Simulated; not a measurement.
## Molecular dynamics, with input and output: AlH4O3F (part 1 of 4)

System: AlH4O3F.
Method: RHF/6-31G*.

It belongs to a series of runs on one base structure; here: dynamics from the highest image of the converged band. Figures and captions count atoms from 1; the log counts them from 0 in places.

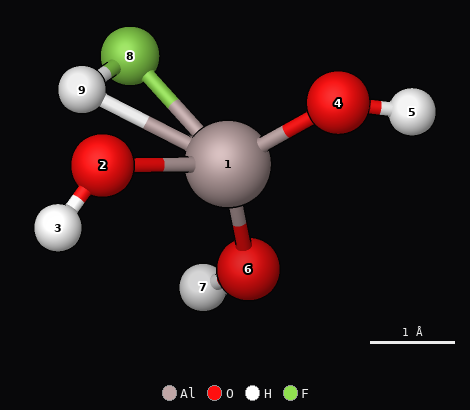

Fig. 1: The structure as given in the input (ball-and-stick view, seen at a tilt; atoms are numbered from 1 in the order of the input). Sticks mark near contacts. Bond lengths as drawn: Al–F 1.90 Å, Al–H 1.96 Å, Al–O 1.69 to 1.80 Å, F–H 1.05 Å and H–O 0.94 to 0.95 Å.

## Results in brief

| quantity | value |
| --- | --- |
| outcome | finished |
| mean temperature over the second half | 842 K |
| trajectory | 200 steps, 100 fs |
| ensemble | nve |
| temperature in the input | 300.0 K |
| time step | 0.5 fs |
| potential energy (last step) | −15468.0928 eV |
| mean-field energy (last step) | −15468.0928 eV |
| largest force (length of the vector) (last step) | 3.285 eV/Å |
| hardware | 1 thread of Arm Neoverse V1, 24 GiB of memory available, shared host |
| wall time | 4.8 min |
| peak memory | 0.15 GiB |

## Remarks

So short a trajectory is not equilibrated.

## Input
```yaml
crystal:
  periodic: [false, false, false]
  atoms:
    - { symbol: Al, position_ang: [0.06454, -0.033948, 0.141228] }
    - { symbol: O, position_ang: [-0.054696, 0.044768, 1.933863] }
    - { symbol: H, position_ang: [-0.654807, -0.424501, 2.493136] }
    - { symbol: O, position_ang: [1.609016, -0.387297, -0.445602] }
    - { symbol: H, position_ang: [1.765221, -0.665927, -1.333799] }
    - { symbol: O, position_ang: [-1.303273, -0.521133, -0.735743] }
    - { symbol: H, position_ang: [-2.142874, -0.092829, -0.75996] }
    - { symbol: F, position_ang: [-0.094818, 1.80804, 0.598501] }
    - { symbol: H, position_ang: [-0.159112, 1.332725, 1.532774] }
basis:
  gaussian: { orbitals: "6-31G*" }
hamiltonian:
  xc: hf
md:
  timestep: 0.5
  n_steps: 200
  ensemble: nve
  temperature: 300.0
  initial_velocities: maxwell_boltzmann
  seed: 5407
```

Launch command:
```bash
dft run input.yaml --threads 1 --pin off --max-ram 2048MiB --backend cpu --events-out ev --progress --plain --runs-dir out
```

## What the program printed
```
Engine: dft, aarch64-unknown-linux-gnu
Functional definition: HF
  exchange = exact_x
  correlation = 0
842 factors; integrals over basis functions are off by at most 7.2e-4 eV
mean field evaluation 1: about -15461.9779 eV, gradient 5.6e1 eV
mean field evaluation 2: about -15462.0212 eV, gradient 5.6e1 eV
mean field evaluation 4: about -15467.4135 eV, gradient 2.7e0 eV
mean field evaluation 8: about -15467.4412 eV, gradient 1.6e-4 eV
mean field -15467.44117701 eV, -568.4179790469 hartree, gradient 1.6e-5 eV, S^2 0.000000; 0 other end points of the search recorded, 0 dependent functions left out
the calculation of the forces begins
reference -15467.44117701 eV, -568.4179790469 hartree; 25, 25 occupied and 62, 62 virtual orbitals, 842 factors
md step     0: t =     0.00 fs  T =   300.0 K  F+E_penalty+E_count = -15467.44117701 eV  E_kin = 0.271446 eV  conserved = -15467.16973101 eV  (32 SCF iters)
these checks for a lower state are left out or cut short: starts, cluster_reference, orbital_swaps, neighbouring_geometries, increment
842 factors; integrals over basis functions are off by at most 7.2e-4 eV
mean field evaluation 16: about -15467.4340 eV, gradient 1.3e-3 eV
mean field -15467.43404528 eV, -568.4177169608 hartree, gradient 1.1e-5 eV, S^2 0.000000; 0 other end points of the search recorded, 0 dependent functions left out
the calculation of the forces begins
reference -15467.43404528 eV, -568.4177169608 hartree; 25, 25 occupied and 62, 62 virtual orbitals, 842 factors
md step     1: t =     0.50 fs  T =   292.4 K  F+E_penalty+E_count = -15467.43404528 eV  E_kin = 0.264544 eV  conserved = -15467.16950124 eV  (33 SCF iters)
[... from here on the SCF iterations and repeated set-up lines of each step are left out, up to the last step ...]
md step     2: t =     1.00 fs  T =   272.5 K  F+E_penalty+E_count = -15467.41549483 eV  E_kin = 0.246527 eV  conserved = -15467.16896751 eV  (33 SCF iters)
md step     3: t =     1.50 fs  T =   249.0 K  F+E_penalty+E_count = -15467.39375185 eV  E_kin = 0.225323 eV  conserved = -15467.16842893 eV  (33 SCF iters)
md step     4: t =     2.00 fs  T =   231.0 K  F+E_penalty+E_count = -15467.37720071 eV  E_kin = 0.209057 eV  conserved = -15467.16814331 eV  (33 SCF iters)
md step     5: t =     2.50 fs  T =   223.4 K  F+E_penalty+E_count = -15467.37034872 eV  E_kin = 0.202136 eV  conserved = -15467.16821303 eV  (33 SCF iters)
md step     6: t =     3.00 fs  T =   225.0 K  F+E_penalty+E_count = -15467.37217220 eV  E_kin = 0.203610 eV  conserved = -15467.16856190 eV  (33 SCF iters)
md step     7: t =     3.50 fs  T =   230.2 K  F+E_penalty+E_count = -15467.37724963 eV  E_kin = 0.208251 eV  conserved = -15467.16899824 eV  (34 SCF iters)
md step     8: t =     4.00 fs  T =   231.5 K  F+E_penalty+E_count = -15467.37875970 eV  E_kin = 0.209456 eV  conserved = -15467.16930420 eV  (33 SCF iters)
md step     9: t =     4.50 fs  T =   223.9 K  F+E_penalty+E_count = -15467.37193960 eV  E_kin = 0.202630 eV  conserved = -15467.16931010 eV  (33 SCF iters)
md step    10: t =     5.00 fs  T =   207.5 K  F+E_penalty+E_count = -15467.35673631 eV  E_kin = 0.187765 eV  conserved = -15467.16897123 eV  (33 SCF iters)
md step    11: t =     5.50 fs  T =   187.8 K  F+E_penalty+E_count = -15467.33838304 eV  E_kin = 0.169935 eV  conserved = -15467.16844840 eV  (33 SCF iters)
md step    12: t =     6.00 fs  T =   173.2 K  F+E_penalty+E_count = -15467.32479724 eV  E_kin = 0.156714 eV  conserved = -15467.16808297 eV  (33 SCF iters)
md step    13: t =     6.50 fs  T =   169.4 K  F+E_penalty+E_count = -15467.32140794 eV  E_kin = 0.153241 eV  conserved = -15467.16816686 eV  (33 SCF iters)
md step    14: t =     7.00 fs  T =   174.9 K  F+E_penalty+E_count = -15467.32687974 eV  E_kin = 0.158211 eV  conserved = -15467.16866878 eV  (33 SCF iters)
md step    15: t =     7.50 fs  T =   181.7 K  F+E_penalty+E_count = -15467.33361404 eV  E_kin = 0.164378 eV  conserved = -15467.16923631 eV  (33 SCF iters)
md step    16: t =     8.00 fs  T =   180.7 K  F+E_penalty+E_count = -15467.33296154 eV  E_kin = 0.163469 eV  conserved = -15467.16949240 eV  (33 SCF iters)
md step    17: t =     8.50 fs  T =   167.5 K  F+E_penalty+E_count = -15467.32090709 eV  E_kin = 0.151602 eV  conserved = -15467.16930464 eV  (33 SCF iters)
md step    18: t =     9.00 fs  T =   145.2 K  F+E_penalty+E_count = -15467.30019601 eV  E_kin = 0.131376 eV  conserved = -15467.16882034 eV  (33 SCF iters)
md step    19: t =     9.50 fs  T =   121.4 K  F+E_penalty+E_count = -15467.27819978 eV  E_kin = 0.109874 eV  conserved = -15467.16832582 eV  (33 SCF iters)
md step    20: t =    10.00 fs  T =   104.4 K  F+E_penalty+E_count = -15467.26255693 eV  E_kin = 0.094491 eV  conserved = -15467.16806632 eV  (25 SCF iters)
md step    21: t =    10.50 fs  T =    98.6 K  F+E_penalty+E_count = -15467.25735532 eV  E_kin = 0.089228 eV  conserved = -15467.16812757 eV  (25 SCF iters)
md step    22: t =    11.00 fs  T =   103.1 K  F+E_penalty+E_count = -15467.26172440 eV  E_kin = 0.093296 eV  conserved = -15467.16842866 eV  (25 SCF iters)
md step    23: t =    11.50 fs  T =   113.0 K  F+E_penalty+E_count = -15467.27101513 eV  E_kin = 0.102213 eV  conserved = -15467.16880192 eV  (33 SCF iters)
md step    24: t =    12.00 fs  T =   122.0 K  F+E_penalty+E_count = -15467.27942768 eV  E_kin = 0.110354 eV  conserved = -15467.16907335 eV  (33 SCF iters)
md step    25: t =    12.50 fs  T =   125.7 K  F+E_penalty+E_count = -15467.28281154 eV  E_kin = 0.113705 eV  conserved = -15467.16910654 eV  (33 SCF iters)
md step    26: t =    13.00 fs  T =   123.8 K  F+E_penalty+E_count = -15467.28082343 eV  E_kin = 0.111976 eV  conserved = -15467.16884708 eV  (33 SCF iters)
md step    27: t =    13.50 fs  T =   120.7 K  F+E_penalty+E_count = -15467.27765145 eV  E_kin = 0.109255 eV  conserved = -15467.16839681 eV  (33 SCF iters)
md step    28: t =    14.00 fs  T =   124.0 K  F+E_penalty+E_count = -15467.28026087 eV  E_kin = 0.112227 eV  conserved = -15467.16803389 eV  (33 SCF iters)
md step    29: t =    14.50 fs  T =   139.3 K  F+E_penalty+E_count = -15467.29410788 eV  E_kin = 0.126060 eV  conserved = -15467.16804748 eV  (33 SCF iters)
md step    30: t =    15.00 fs  T =   166.3 K  F+E_penalty+E_count = -15467.31889690 eV  E_kin = 0.150431 eV  conserved = -15467.16846617 eV  (32 SCF iters)
md step    31: t =    15.50 fs  T =   198.1 K  F+E_penalty+E_count = -15467.34826076 eV  E_kin = 0.179275 eV  conserved = -15467.16898537 eV  (32 SCF iters)
md step    32: t =    16.00 fs  T =   226.7 K  F+E_penalty+E_count = -15467.37430686 eV  E_kin = 0.205090 eV  conserved = -15467.16921702 eV  (32 SCF iters)
md step    33: t =    16.50 fs  T =   248.0 K  F+E_penalty+E_count = -15467.39343368 eV  E_kin = 0.224439 eV  conserved = -15467.16899425 eV  (32 SCF iters)
md step    34: t =    17.00 fs  T =   265.8 K  F+E_penalty+E_count = -15467.40894932 eV  E_kin = 0.240497 eV  conserved = -15467.16845269 eV  (32 SCF iters)
md step    35: t =    17.50 fs  T =   288.7 K  F+E_penalty+E_count = -15467.42915063 eV  E_kin = 0.261258 eV  conserved = -15467.16789276 eV  (32 SCF iters)
md step    36: t =    18.00 fs  T =   326.3 K  F+E_penalty+E_count = -15467.46281715 eV  E_kin = 0.295229 eV  conserved = -15467.16758855 eV  (32 SCF iters)
md step    37: t =    18.50 fs  T =   383.9 K  F+E_penalty+E_count = -15467.51500799 eV  E_kin = 0.347319 eV  conserved = -15467.16768863 eV  (32 SCF iters)
md step    38: t =    19.00 fs  T =   460.3 K  F+E_penalty+E_count = -15467.58475609 eV  E_kin = 0.416508 eV  conserved = -15467.16824781 eV  (32 SCF iters)
md step    39: t =    19.50 fs  T =   547.1 K  F+E_penalty+E_count = -15467.66433157 eV  E_kin = 0.495031 eV  conserved = -15467.16930058 eV  (31 SCF iters)
md step    40: t =    20.00 fs  T =   628.1 K  F+E_penalty+E_count = -15467.73913066 eV  E_kin = 0.568316 eV  conserved = -15467.17081475 eV  (31 SCF iters)
md step    41: t =    20.50 fs  T =   681.3 K  F+E_penalty+E_count = -15467.78891186 eV  E_kin = 0.616476 eV  conserved = -15467.17243594 eV  (32 SCF iters)
md step    42: t =    21.00 fs  T =   686.1 K  F+E_penalty+E_count = -15467.79395515 eV  E_kin = 0.620787 eV  conserved = -15467.17316789 eV  (31 SCF iters)
md step    43: t =    21.50 fs  T =   639.1 K  F+E_penalty+E_count = -15467.74992094 eV  E_kin = 0.578269 eV  conserved = -15467.17165185 eV  (31 SCF iters)
md step    44: t =    22.00 fs  T =   572.2 K  F+E_penalty+E_count = -15467.68559582 eV  E_kin = 0.517693 eV  conserved = -15467.16790256 eV  (31 SCF iters)
md step    45: t =    22.50 fs  T =   545.6 K  F+E_penalty+E_count = -15467.65869043 eV  E_kin = 0.493665 eV  conserved = -15467.16502576 eV  (32 SCF iters)
md step    46: t =    23.00 fs  T =   601.3 K  F+E_penalty+E_count = -15467.71049169 eV  E_kin = 0.544053 eV  conserved = -15467.16643902 eV  (31 SCF iters)
md step    47: t =    23.50 fs  T =   717.7 K  F+E_penalty+E_count = -15467.82021783 eV  E_kin = 0.649369 eV  conserved = -15467.17084908 eV  (31 SCF iters)
md step    48: t =    24.00 fs  T =   827.7 K  F+E_penalty+E_count = -15467.92297951 eV  E_kin = 0.748927 eV  conserved = -15467.17405258 eV  (31 SCF iters)
md step    49: t =    24.50 fs  T =   877.8 K  F+E_penalty+E_count = -15467.96843792 eV  E_kin = 0.794242 eV  conserved = -15467.17419621 eV  (31 SCF iters)
md step    50: t =    25.00 fs  T =   859.9 K  F+E_penalty+E_count = -15467.95036781 eV  E_kin = 0.778091 eV  conserved = -15467.17227633 eV  (31 SCF iters)
md step    51: t =    25.50 fs  T =   801.5 K  F+E_penalty+E_count = -15467.89514229 eV  E_kin = 0.725251 eV  conserved = -15467.16989080 eV  (31 SCF iters)
md step    52: t =    26.00 fs  T =   741.0 K  F+E_penalty+E_count = -15467.83844997 eV  E_kin = 0.670437 eV  conserved = -15467.16801256 eV  (32 SCF iters)
md step    53: t =    26.50 fs  T =   710.2 K  F+E_penalty+E_count = -15467.80959933 eV  E_kin = 0.642642 eV  conserved = -15467.16695742 eV  (32 SCF iters)
md step    54: t =    27.00 fs  T =   728.1 K  F+E_penalty+E_count = -15467.82553787 eV  E_kin = 0.658819 eV  conserved = -15467.16671892 eV  (32 SCF iters)
md step    55: t =    27.50 fs  T =   799.0 K  F+E_penalty+E_count = -15467.89019232 eV  E_kin = 0.722942 eV  conserved = -15467.16725057 eV  (32 SCF iters)
md step    56: t =    28.00 fs  T =   913.3 K  F+E_penalty+E_count = -15467.99497537 eV  E_kin = 0.826400 eV  conserved = -15467.16857506 eV  (32 SCF iters)
md step    57: t =    28.50 fs  T =  1047.8 K  F+E_penalty+E_count = -15468.11879270 eV  E_kin = 0.948088 eV  conserved = -15467.17070474 eV  (32 SCF iters)
md step    58: t =    29.00 fs  T =  1166.5 K  F+E_penalty+E_count = -15468.22880331 eV  E_kin = 1.055442 eV  conserved = -15467.17336090 eV  (31 SCF iters)
md step    59: t =    29.50 fs  T =  1227.6 K  F+E_penalty+E_count = -15468.28626834 eV  E_kin = 1.110779 eV  conserved = -15467.17548909 eV  (31 SCF iters)
md step    60: t =    30.00 fs  T =  1203.7 K  F+E_penalty+E_count = -15468.26416301 eV  E_kin = 1.089137 eV  conserved = -15467.17502620 eV  (31 SCF iters)
md step    61: t =    30.50 fs  T =  1112.6 K  F+E_penalty+E_count = -15468.17723894 eV  E_kin = 1.006707 eV  conserved = -15467.17053229 eV  (31 SCF iters)
md step    62: t =    31.00 fs  T =  1030.5 K  F+E_penalty+E_count = -15468.09744011 eV  E_kin = 0.932403 eV  conserved = -15467.16503740 eV  (33 SCF iters)
md step    63: t =    31.50 fs  T =  1039.1 K  F+E_penalty+E_count = -15468.10516469 eV  E_kin = 0.940240 eV  conserved = -15467.16492476 eV  (32 SCF iters)
md step    64: t =    32.00 fs  T =  1139.8 K  F+E_penalty+E_count = -15468.20179830 eV  E_kin = 1.031328 eV  conserved = -15467.17046996 eV  (32 SCF iters)
md step    65: t =    32.50 fs  T =  1250.1 K  F+E_penalty+E_count = -15468.30635670 eV  E_kin = 1.131158 eV  conserved = -15467.17519868 eV  (31 SCF iters)
md step    66: t =    33.00 fs  T =  1291.2 K  F+E_penalty+E_count = -15468.34389269 eV  E_kin = 1.168278 eV  conserved = -15467.17561469 eV  (32 SCF iters)
md step    67: t =    33.50 fs  T =  1245.7 K  F+E_penalty+E_count = -15468.30035758 eV  E_kin = 1.127154 eV  conserved = -15467.17320317 eV  (32 SCF iters)
md step    68: t =    34.00 fs  T =  1145.7 K  F+E_penalty+E_count = -15468.20701862 eV  E_kin = 1.036696 eV  conserved = -15467.17032217 eV  (33 SCF iters)
md step    69: t =    34.50 fs  T =  1036.8 K  F+E_penalty+E_count = -15468.10627712 eV  E_kin = 0.938116 eV  conserved = -15467.16816080 eV  (33 SCF iters)
md step    70: t =    35.00 fs  T =   955.8 K  F+E_penalty+E_count = -15468.03177818 eV  E_kin = 0.864808 eV  conserved = -15467.16697021 eV  (33 SCF iters)
md step    71: t =    35.50 fs  T =   923.9 K  F+E_penalty+E_count = -15468.00268725 eV  E_kin = 0.835997 eV  conserved = -15467.16669009 eV  (33 SCF iters)
md step    72: t =    36.00 fs  T =   946.4 K  F+E_penalty+E_count = -15468.02360005 eV  E_kin = 0.856308 eV  conserved = -15467.16729188 eV  (34 SCF iters)
md step    73: t =    36.50 fs  T =  1012.3 K  F+E_penalty+E_count = -15468.08479427 eV  E_kin = 0.915961 eV  conserved = -15467.16883279 eV  (33 SCF iters)
md step    74: t =    37.00 fs  T =  1094.8 K  F+E_penalty+E_count = -15468.16188128 eV  E_kin = 0.990593 eV  conserved = -15467.17128872 eV  (33 SCF iters)
md step    75: t =    37.50 fs  T =  1153.1 K  F+E_penalty+E_count = -15468.21749186 eV  E_kin = 1.043355 eV  conserved = -15467.17413638 eV  (33 SCF iters)
md step    76: t =    38.00 fs  T =  1144.4 K  F+E_penalty+E_count = -15468.21127862 eV  E_kin = 1.035509 eV  conserved = -15467.17576991 eV  (32 SCF iters)
md step    77: t =    38.50 fs  T =  1051.9 K  F+E_penalty+E_count = -15468.12551263 eV  E_kin = 0.951765 eV  conserved = -15467.17374769 eV  (32 SCF iters)
md step    78: t =    39.00 fs  T =   918.0 K  F+E_penalty+E_count = -15467.99852663 eV  E_kin = 0.830654 eV  conserved = -15467.16787248 eV  (33 SCF iters)
md step    79: t =    39.50 fs  T =   836.2 K  F+E_penalty+E_count = -15467.92025037 eV  E_kin = 0.756609 eV  conserved = -15467.16364174 eV  (33 SCF iters)
md step    80: t =    40.00 fs  T =   867.9 K  F+E_penalty+E_count = -15467.95172518 eV  E_kin = 0.785330 eV  conserved = -15467.16639493 eV  (33 SCF iters)
md step    81: t =    40.50 fs  T =   973.9 K  F+E_penalty+E_count = -15468.05369629 eV  E_kin = 0.881203 eV  conserved = -15467.17249291 eV  (33 SCF iters)
md step    82: t =    41.00 fs  T =  1060.2 K  F+E_penalty+E_count = -15468.13480596 eV  E_kin = 0.959327 eV  conserved = -15467.17547904 eV  (32 SCF iters)
md step    83: t =    41.50 fs  T =  1070.6 K  F+E_penalty+E_count = -15468.14306637 eV  E_kin = 0.968689 eV  conserved = -15467.17437777 eV  (34 SCF iters)
md step    84: t =    42.00 fs  T =  1012.1 K  F+E_penalty+E_count = -15468.08730435 eV  E_kin = 0.915735 eV  conserved = -15467.17156976 eV  (32 SCF iters)
md step    85: t =    42.50 fs  T =   925.4 K  F+E_penalty+E_count = -15468.00628968 eV  E_kin = 0.837330 eV  conserved = -15467.16896016 eV  (33 SCF iters)
md step    86: t =    43.00 fs  T =   853.3 K  F+E_penalty+E_count = -15467.93930439 eV  E_kin = 0.772069 eV  conserved = -15467.16723560 eV  (32 SCF iters)
md step    87: t =    43.50 fs  T =   825.6 K  F+E_penalty+E_count = -15467.91350233 eV  E_kin = 0.747037 eV  conserved = -15467.16646543 eV  (32 SCF iters)
md step    88: t =    44.00 fs  T =   856.2 K  F+E_penalty+E_count = -15467.94127917 eV  E_kin = 0.774668 eV  conserved = -15467.16661141 eV  (33 SCF iters)
md step    89: t =    44.50 fs  T =   942.2 K  F+E_penalty+E_count = -15468.02020348 eV  E_kin = 0.852492 eV  conserved = -15467.16771098 eV  (32 SCF iters)
md step    90: t =    45.00 fs  T =  1064.0 K  F+E_penalty+E_count = -15468.13255522 eV  E_kin = 0.962730 eV  conserved = -15467.16982531 eV  (32 SCF iters)
md step    91: t =    45.50 fs  T =  1185.3 K  F+E_penalty+E_count = -15468.24526800 eV  E_kin = 1.072496 eV  conserved = -15467.17277155 eV  (32 SCF iters)
md step    92: t =    46.00 fs  T =  1258.8 K  F+E_penalty+E_count = -15468.31453296 eV  E_kin = 1.138958 eV  conserved = -15467.17557530 eV  (31 SCF iters)
md step    93: t =    46.50 fs  T =  1245.4 K  F+E_penalty+E_count = -15468.30289615 eV  E_kin = 1.126901 eV  conserved = -15467.17599501 eV  (31 SCF iters)
md step    94: t =    47.00 fs  T =  1150.7 K  F+E_penalty+E_count = -15468.21306073 eV  E_kin = 1.041198 eV  conserved = -15467.17186287 eV  (32 SCF iters)
md step    95: t =    47.50 fs  T =  1048.3 K  F+E_penalty+E_count = -15468.11401497 eV  E_kin = 0.948478 eV  conserved = -15467.16553698 eV  (32 SCF iters)
md step    96: t =    48.00 fs  T =  1033.8 K  F+E_penalty+E_count = -15468.09970453 eV  E_kin = 0.935408 eV  conserved = -15467.16429648 eV  (32 SCF iters)
md step    97: t =    48.50 fs  T =  1125.0 K  F+E_penalty+E_count = -15468.18779079 eV  E_kin = 1.017952 eV  conserved = -15467.16983910 eV  (32 SCF iters)
md step    98: t =    49.00 fs  T =  1240.0 K  F+E_penalty+E_count = -15468.29727753 eV  E_kin = 1.121996 eV  conserved = -15467.17528185 eV  (32 SCF iters)
md step    99: t =    49.50 fs  T =  1288.3 K  F+E_penalty+E_count = -15468.34187524 eV  E_kin = 1.165721 eV  conserved = -15467.17615409 eV  (31 SCF iters)
md step   100: t =    50.00 fs  T =  1243.6 K  F+E_penalty+E_count = -15468.29899468 eV  E_kin = 1.125202 eV  conserved = -15467.17379219 eV  (31 SCF iters)
md step   101: t =    50.50 fs  T =  1135.0 K  F+E_penalty+E_count = -15468.19776808 eV  E_kin = 1.027016 eV  conserved = -15467.17075232 eV  (32 SCF iters)
md step   102: t =    51.00 fs  T =  1010.2 K  F+E_penalty+E_count = -15468.08239688 eV  E_kin = 0.914051 eV  conserved = -15467.16834543 eV  (31 SCF iters)
```
